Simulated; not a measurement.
# TcBr2 (1T sheet): Hubbard U and Hund's J by constrained RPA

Wanted: the parameters of a Hubbard-Kanamori model for TcBr2 (1T sheet).

Calculated with an electronic-structure code; non-magnetic LDA, then constrained RPA, plane waves, PAW.

### 1. The starting structure

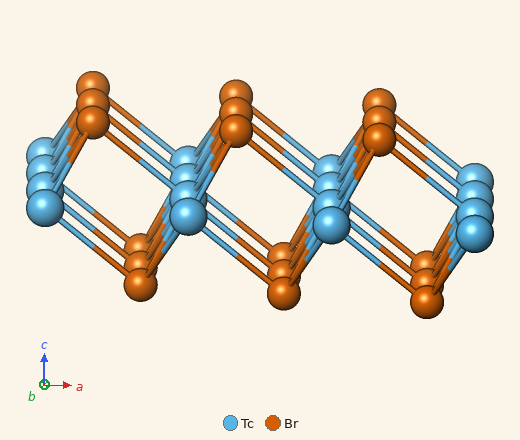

The starting structure, seen nearly edge on (technetium blue, bromine orange). 3×3×1 cells are drawn. Some periodic images of atoms are drawn too.

The cell holds 3 atoms: 1 Tc and 2 Br. Cell: a = 3.404 Å, b = 3.404 Å, c = 30.253 Å, α = 90.0°, β = 90.0°, γ = 120.0°. Vacuum lies along c.

The structure was relaxed with LDA. The structure was generated from a model, not taken from a measurement. At the settings of the band run the largest force is still 0.12 eV/Å. The runs that relaxed it are not among those shown. The program's search for lower electronic states was switched off, so nothing shows that the state found is the lowest. The default PAW set here is soft_2. Its files were made with PBE. The Coulomb interaction is cut off across the vacuum.

### 2. LDA bands and orbital weights

This step: DFT, LDA, plane waves, PAW.

Input file input.yaml:

```yaml
crystal:
  lattice:
    - [-2.40671528, 0.0, -2.40671528]
    - [0.0, 2.40671528, 2.40671528]
    - [17.46662, 17.46662, -17.46662]
  atoms:
    - { symbol: Tc, position: [0.0, 0.0, 0.3177617107] }
    - { symbol: Br, position: [0.3333333333, 0.6666666667, 0.3703525046] }
    - { symbol: Br, position: [0.6666666667, 0.3333333333, 0.2651709169] }
  periodic: [true, true, false]
kpoints:
  mp_grid: { grid: [12, 12, 1] }
  band_path:
    path:
      - [0.0, 0.0, 0.0]
      - [0.5, 0.0, 0.0]
      - [0.33333333, 0.33333333, 0.0]
      - [0.0, 0.0, 0.0]
    npoints: 10
hamiltonian:
  xc: lda
scf:
  occupations: { method: gaussian, width: 0.08 }
  n_extra_bands: 19
  max_iter: 150
  lower_state_search: "off"
output:
  eigenvalues: true
  forces: true
  stress: true
  fatbands: true
  write_density: true
  write_potential: true
  elf: true
  volumetric_format: npy
```

The run is started by

```console
$ dft run input.yaml --threads 4 --pin off --max-ram 14745MiB --backend cpu --events-out ev --progress --plain --runs-dir out
```

Numbers of over 12 decimals in the logs are rounded to 6 here.

The log of the run:

```text
scf.n_extra_bands = 19 over 15 filled bands (N_el = 29.0): the run solves 34 bands
Engine: dft, aarch64-unknown-linux-gnu
Pseudopotentials: kind: paw
Pseudopotential: Tc, paw, valence charge 15, recommended cutoff 500 eV (normal), Tc.paw
Pseudopotential: Br, paw, valence charge 7, recommended cutoff 420 eV (normal), Br.paw
Functional definition: SPW92
  exchange = slater_x
  correlation = pw_c
Crystal: 3 atoms, lattice volume = 303.515 Å³
Basis set: ecut = 500 eV, 7755 PW (Γ)
Bands: 34, of which v1, the nominal top of the filled ones, is band 15 counted from 1 (14 counted from 0)
Symmetry: 12 space group operations
Space group: P-3m1 (ITA 164), of the structure as read, at distance tolerance 6.7e-5 Å
k-points: 19 of 144
Non-local potential: Tc, projectors of the file, l = 0: 3, l = 1: 3, l = 2: 2, l = 3: 2
Non-local potential: Br, projectors of the file, l = 0: 2, l = 1: 2, l = 2: 2
PAW form: soft (Blöchl's): semilocal exchange-correlation on the pseudo side does not see the compensation charge
PAW frozen core: Tc, regenerated for the run's functional, and the local potential with it (the file was generated under x = pbe(κ = 0.804, μ = 0.219515), c = pbe(β = 0.066725))
PAW frozen core: Br, regenerated for the run's functional, and the local potential with it (the file was generated under x = pbe(κ = 0.804, μ = 0.219515), c = pbe(β = 0.066725))
PAW one-centre angular grid: Tc, 590 points (default); XC on 64 Gauss nodes
PAW one-centre angular grid: Br, 110 points (default); XC on 64 Gauss nodes
Initial density: superposition of atomic densities (neutral atoms: chi_scale 0, normalization atom)
Initial wavefunctions: pseudopotential atomic-orbital guess
Functional: x = slater, c = lda
SCF iter   1: F=—  HF=-10669.902181 eV  |F-HF|=—  |Δ(HF+E_count)|=         —  Δρ=3.14e-2  dr2=6.99e0  ethr=3.10e-3  ⟨swp⟩=13.2  Hψ=5775  notcnv=0  defer=138
preconditioner: auto → LDOS  [metal: Δε(μ)=0.010 eV  Ē_g=14.746 eV  σ=0.080 eV  W_gap=0.07  n_scr=16 (ndim 8)  ℏωp=9.8 eV  f_vac=0.761  D(μ)=5.19/eV (n_scr^D=16)  β→1.0]
SCF iter   2: F=—  HF=-10668.957759 eV  |F-HF|=—  |Δ(HF+E_count)|=   9.44e-1  Δρ=2.28e-2  dr2=1.04e0  ethr=3.10e-3  ⟨swp⟩=4.1  Hψ=1362  notcnv=0  defer=251
SCF iter   3: F=—  HF=-10668.811845 eV  |F-HF|=—  |Δ(HF+E_count)|=   1.46e-1  Δρ=1.44e-2  dr2=6.20e-1  ethr=3.10e-3  ⟨swp⟩=3.4  Hψ=1272  notcnv=0  defer=251
SCF iter   4: F=—  HF=-10668.660129 eV  |F-HF|=—  |Δ(HF+E_count)|=   1.52e-1  Δρ=3.28e-3  dr2=2.47e-2  ethr=2.14e-3  ⟨swp⟩=3.0  Hψ=885  notcnv=0  defer=253
SCF iter   5: F=—  HF=-10668.661107 eV  |F-HF|=—  |Δ(HF+E_count)|=   9.78e-4  Δρ=7.32e-4  dr2=1.99e-3  ethr=8.50e-5  ⟨swp⟩=2.6  Hψ=1005  notcnv=0  defer=253
SCF iter   6: F=—  HF=-10668.661180 eV  |F-HF|=—  |Δ(HF+E_count)|=   7.32e-5  Δρ=1.68e-4  dr2=3.51e-5  ethr=6.86e-6  ⟨swp⟩=3.4  Hψ=934  notcnv=0  defer=255
SCF iter   7: F=—  HF=-10668.661231 eV  |F-HF|=—  |Δ(HF+E_count)|=   5.03e-5  Δρ=4.74e-5  dr2=2.16e-6  ethr=1.21e-7  ⟨swp⟩=3.4  Hψ=951  notcnv=0  defer=255
SCF iter   8: F=-10668.661244 eV  HF=-10668.661243 eV  |F-HF|=3.20e-7  |Δ(HF+E_count)|=   1.27e-5  Δρ=7.10e-6  dr2=7.80e-8  ethr=3.45e-10  ⟨swp⟩=31.6  Hψ=9814  notcnv=0
SCF 1 converged in 8 iterations: F = -10668.661244 eV  dr2 = 7.80e-8
  greatest PAW one-centre occupation: 0.990 electrons in one spin orbital (limit 2), on the Tc atom at site 0 (counted from 0), in its partial waves of l = 0
NSCF: frozen V_eff on 31 k-points
WARN: The output density's exchange-correlation potential varies sharply where the density is thin. Do not read a vacuum level from v_tot or v_xc, or from such a field of the output density. On a cell that repeats whose density bears no net charge and no dipole along the vacuum's axis use v_es (v_loc + v_h of the components); under efield.dipole_correction with no amplitude use v_es + v_field, which holds any externa [...]
SCF converged after 8 iterations
Free energy (F): -10668.661244 eV
Harris-Foulkes:  -10668.661243 eV  (|F-HF|=3.20e-7)
Internal energy: -10668.652704 eV  (E = F + TS)
E sigma→0 (E₀):  -10668.656974 eV
Entropy (-TS):   -0.008540 eV (-2.847 meV/atom)
Fermi energy:    -3.956608 eV
--- Per-component energies (eV) ---
  E_band       = -625.160246
  E_kinetic    = 897.682855
  E_local      = -48808.892901  (includes V_loc(G=0)·N_el)
  E_nonlocal   = 437.072567
  E_hartree    = 23751.045227
  E_xc         = -760.210667
  E_vxc        = -504.014468  (∫ρ·V_xc dr)
  E_paw        = -7485.873021  (= ΣΔE_a)
  E_vpaw       = -149.088366  (= ΣTr[D̂ρ^β])
  E_aug_tail   = 0.000006  (compensation charges beyond the density's cutoff)
  E_ewald      = 21299.598486
  E_core_change = 0.924744  (= ΣΔE_core)
  E_smearing   = -0.008540  (= −TS)
  E_closure    = 0.000000  (closes the sum)
  Σ components = -10668.661244   (vs F -10668.661244, Δ=0.00e0)
--- Forces (eV/Å), atoms counted from 1 ---
  atom   1  Tc     0.00000000     0.00000000     0.00000000
  atom   2  Br    -0.06973324    -0.06973324     0.06973324
  atom   3  Br     0.06973324     0.06973324    -0.06973324
  max |Σ_I F_I| component: 1.39e-17 eV/Å
--- 2D stress c σ (N/m, compression-positive) ---
        0.222832      -0.111416       0.111416
       -0.111416       0.222832       0.111416
        0.111416       0.111416       0.222832
  P = ½ c Tr σ = 0.3342 N/m
--- Band table (eV; the first three rows and the last of 19) ---
  k-point 0: bands = [... 11 lower, -6.8401, -5.6550, -5.4873, -5.4873, -2.8497, -2.8497, -1.3859 (-1.3859°), -0.5649 (-0.5671°), ... 15 higher]
  k-point 1: bands = [... 11 lower, -7.0798, -5.6392, -5.2722, -5.2396, -3.1407, -2.8844, -1.1014 (-1.1015°), -0.4136 (-0.4162°), ... 15 higher]
  k-point 2: bands = [... 11 lower, -7.4849, -5.7863, -4.9094, -4.8120, -3.4927, -2.9297, -0.4980 (-0.4983°), -0.0365 (-0.0394°), ... 15 higher]
  k-point 18: bands = [... 11 lower, -9.4732, -4.5162, -4.4709, -4.4709, -2.7365, -2.7365, 1.0762, 2.3149, ... 15 higher]
  ° read free of the cell's end (the report's vacuum.weakly_bound_levels)
```

Run time: 12 s. Hardware: 4 threads of Arm Neoverse V1, shared host; peak memory 0.75 GiB; 45 s of CPU time.

Electronic bands along the path, in eV, zero at the Fermi level:

```tsv
point	band 12	band 13	band 14	band 15	band 16	band 17	band 18	band 19
Γ	-2.88	-1.70	-1.53	-1.53	1.11	1.11	2.57	3.39
M	-4.04	-2.60	-0.01	0.28	1.30	2.00	3.78	3.91
K	-5.52	-0.56	-0.51	-0.51	1.22	1.22	5.03	6.27
Γ	-2.88	-1.70	-1.53	-1.53	1.11	1.11	2.57	3.39
```

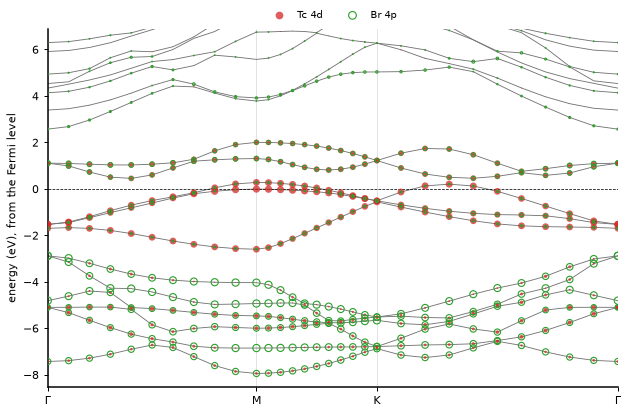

Electronic bands along the path; dots are coloured as in the legend, and their area grows with the weight.

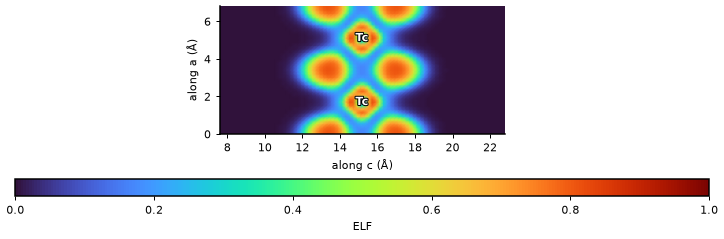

ELF in the ca plane at fractional y = 0.000, with atoms of Tc within 0.2 Å of it. It is the smooth field of the valence electrons, not physical close to the nuclei. The map starts off the cell's origin, so that atoms lie inside it. The far vacuum is left out of the map.

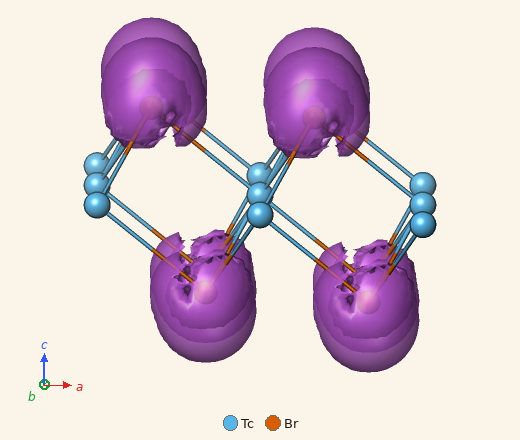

Surface of ELF = 0.83. 2×2×1 cells are drawn.

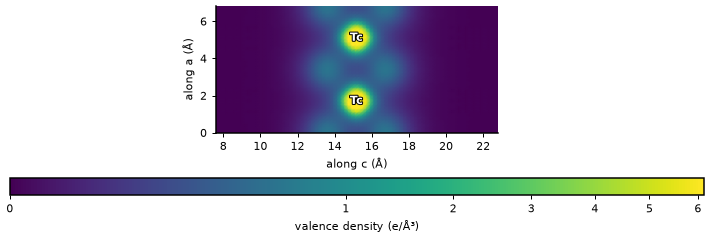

Valence density in the ca plane at fractional y = 0.000, with atoms of Tc within 0.2 Å of it. It is the smooth field of the valence electrons, not physical close to the nuclei. The map starts off the cell's origin, so that atoms lie inside it. The colour scale is stretched toward low values. The far vacuum is left out of the map.

### 3. Constrained RPA: Tc t2g, bands v3 to v1, 6×6×1 mesh, medium accuracy

Constrained RPA screens the interaction with every transition except those inside the target bands, which a later many-body model would treat itself.

This step: constrained RPA on LDA, plane waves, PAW.

input.yaml, the sections that differ from step 2:

```yaml
kpoints:
  mp_grid: { grid: [12, 12, 1] }
output:
  crpa:
    kmesh: [6, 6, 1]
    target_bands: [v3, v1]
    projections: [{ species: Tc, l: d, shell: 4, orbitals: [dxz, dyz, dxy] }]
  local_orbitals:
    kmesh: [12, 12, 1]
    orbitals: [{ species: Tc, l: d, shell: 4, orbitals: [dxz, dyz, dxy] }]
    window: { bands: [v3, v1] }
    seedname: lo
# crystal, hamiltonian, scf: as in step 2
```

The log of the run:

```text
[...]
Crystal: 3 atoms, lattice volume = 303.515 Å³
Basis set: ecut = 500 eV, 7755 PW (Γ)
Bands: 34, of which v1, the nominal top of the filled ones, is band 15 counted from 1 (14 counted from 0)
Symmetry: 12 space group operations
[...]
k-points: 19 of 144
[...]
SCF iter   1: F=—  HF=-10669.902175 eV  |F-HF|=—  |Δ(HF+E_count)|=         —  Δρ=3.14e-2  dr2=6.99e0  ethr=3.10e-3  ⟨swp⟩=13.2  Hψ=5775  notcnv=0  defer=138
[...]
SCF iter   8: F=-10668.661244 eV  HF=-10668.661243 eV  |F-HF|=3.27e-7  |Δ(HF+E_count)|=   1.27e-5  Δρ=7.09e-6  dr2=7.73e-8  ethr=3.45e-10  ⟨swp⟩=19.8  Hψ=6938  notcnv=0
SCF 1 converged in 8 iterations: F = -10668.661244 eV  dr2 = 7.73e-8
[...]
NSCF: frozen V_eff on 22 k-points
[...]
cRPA screening: q 1/36
cRPA screening: q 2/36
cRPA screening: q 8/36 (q-point 3)
cRPA screening: q 14/36 (q-point 4)
cRPA screening: q 17/36 (q-point 8)
cRPA screening: q 23/36 (q-point 9)
cRPA screening: q 35/36 (q-point 15)
SCF converged after 8 iterations
Free energy (F): -10668.661244 eV
[...]
Internal energy: -10668.652704 eV  (E = F + TS)
E sigma→0 (E₀):  -10668.656974 eV
Entropy (-TS):   -0.008540 eV (-2.847 meV/atom)
Fermi energy:    -3.956605 eV
[...]
--- Band table (eV; the first three rows and the last of 19) ---
  k-point 0: bands = [... 11 lower, -6.8401, -5.6550, -5.4873, -5.4873, -2.8497, -2.8497, -1.3859, -0.5649, ... 15 higher]
  k-point 1: bands = [... 11 lower, -7.0798, -5.6392, -5.2722, -5.2396, -3.1407, -2.8844, -1.1014, -0.4136, ... 15 higher]
  k-point 2: bands = [... 11 lower, -7.4849, -5.7863, -4.9094, -4.8120, -3.4927, -2.9297, -0.4980, -0.0365, ... 15 higher]
  k-point 18: bands = [... 11 lower, -9.4732, -4.5162, -4.4709, -4.4709, -2.7365, -2.7365, 1.0762, 2.3149, ... 15 higher]
  the weakly bound empty levels are not read free of the cell's end (no_gap_told)
--- cRPA (band scheme, projected local orbitals): target bands 13..15 (1-based), 3 Wannier function(s), 6×6×1 mesh, 30 bands' worth read of 35 solved, ecut_chi 136.0 eV, v(q+G=0) probe_charge, pair densities all_electron ---
  χ-basis size per q: N_G = 1084..1119
  window electrons = 5.0000, filled by tetrahedron_uncorrected; constrained ε̄⁻¹(q = 0, 0) head = 0.536745; min gauge Gram eig = 0.7028
  Kanamori averages over each shell's own Wannier functions (sites counted from 0, functions from 1):
    Site 0, 4D, 3 of 5 d orbitals (Wannier functions 1, 2, 3; wannier90's mr 2, 3, 5):
      screened: U = 2.7199 eV, U' = 2.0940 eV, J = 0.2904 eV
      screened, to within: U = 7.3e-3 eV, U' = 7.3e-3 eV, J = 7.4e-4 eV
      bare: V = 11.7252 eV, V' = 10.8158 eV, J = 0.4289 eV
  Hermiticity witness max|P − P†| over intra, direct and exchange elements: 1.78e-15 eV (screened), 3.52e-17 eV (bare)
  Reality witness max|Im| over intra, direct and exchange elements: 7.20e-17 eV (screened), 3.44e-17 eV (bare)
```

Wall time 2.5 min (4 threads); peak memory 1.9 GiB.

Numbers from this step:

* U: 2.720 eV
* U prime (inter-orbital): 2.094 eV
* J: 0.2904 eV
* bare V: 11.73 eV
* bare J: 0.4289 eV
* stated bound on U: 0.007300 eV
* U over bare V: 0.2320
* electrons in the window: 5
* head of the constrained inverse dielectric matrix: 0.5367
* least eigenvalue of the projection's overlap: 0.7028
* target functions: 3
* bands in the sums: 30
* r.m.s. miss of the model bands: 0.003084 eV
* width of the target bands: 2.875 eV
* weight of the projected orbitals in the window: 0.8562

On the Tc t2g shell, screening brings the on-site interaction from 11.7 eV down to U = 2.72 eV.

Kanamori averages over each shell's functions. Crpa shells, by row:

```tsv
site	element	shell	orbitals	U (eV)	U' (eV)	J (eV)	bare V (eV)	bare V' (eV)	bare J (eV)	bound on U (eV)
1	Tc	4D	3	2.72	2.094	0.2904	11.73	10.82	0.4289	0.0073
```

Density-density elements U_iijj, eV. U matrix, by row:

```tsv
orbital	Tc1 dxz	Tc1 dyz	Tc1 dxy
Tc1 dxz	2.72	2.094	2.094
Tc1 dyz	2.094	2.72	2.094
Tc1 dxy	2.094	2.094	2.72
```

Exchange elements U_ijji, eV. J matrix, by row:

```tsv
orbital	Tc1 dxz	Tc1 dyz	Tc1 dxy
Tc1 dxz	-	0.29	0.29
Tc1 dyz	0.29	-	0.29
Tc1 dxy	0.29	0.29	-
```

Projected local orbitals of the target window. The electronic bands at the labelled points (eV, zero at the Fermi level; # counts the bands kept):

```tsv
point	#1	#2	#3
Γ	-1.70	-1.53	-1.53
M	-2.60	-0.01	0.28
K	-0.56	-0.51	-0.51
Γ	-1.70	-1.53	-1.53
```

The same for Kohn-Sham, solved directly:

```tsv
point	#1	#2	#3
Γ	-1.70	-1.53	-1.53
M	-2.60	-0.01	0.28
K	-0.56	-0.51	-0.51
Γ	-1.70	-1.53	-1.53
```

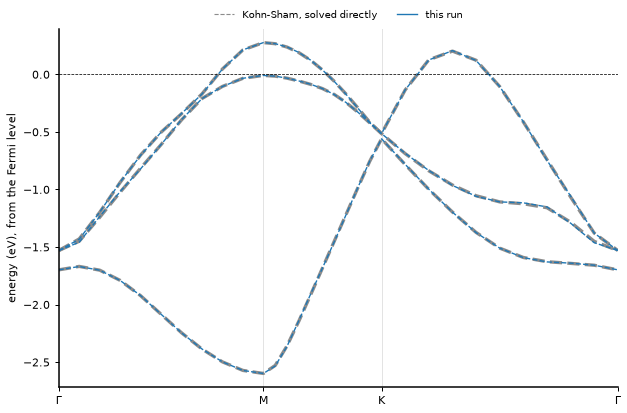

Electronic bands along the path; dashed: Kohn-Sham, solved directly.

Onsite levels, by row:

```tsv
orbital	level less Fermi level (eV)
Tc1 dxz	-0.8558
Tc1 dyz	-0.8558
Tc1 dxy	-0.8558
```

Largest distinct elements between sites. Hoppings, by row:

```tsv
from	to	cell	distance (Å)	t (eV)
Tc1 dxy	Tc1 dxy	-1 -1 0	3.404	-0.5245
Tc1 dxz	Tc1 dxz	-1 -1 0	3.404	0.1175
Tc1 dyz	Tc1 dyz	0 -2 0	6.807	-0.0383
Tc1 dyz	Tc1 dyz	0 3 0	10.21	-0.0292
Tc1 dxz	Tc1 dxy	-1 -1 0	3.404	0.0285
Tc1 dyz	Tc1 dxz	1 1 0	3.404	0.0275
Tc1 dxz	Tc1 dxy	2 1 0	5.895	0.0156
Tc1 dxz	Tc1 dyz	-3 -1 0	9.005	0.015
Tc1 dyz	Tc1 dyz	0 4 0	13.61	-0.0113
Tc1 dxy	Tc1 dxy	-1 1 0	5.895	0.0093
Tc1 dxz	Tc1 dyz	-2 -2 0	6.807	-0.0089
Tc1 dxz	Tc1 dxz	2 1 0	5.895	0.0082
```

[end of part 1 of 3]

[Paths, hosts, dates, memory and timing lines, banners, echoed tables and standing remarks are left out of the program output.]

[Logs are printed without paths, hosts, clocks, repeated set-up lines and the standing remarks that a program may print on its own settings, such as how far it seeks lower states.]

[Runs of the session that timed out or met a known fault of the program may be left out.]

[Hosts, paths, dates, database ids (printed as entryN), source tags and the programs' standing remarks are cut or masked in the printed files.]
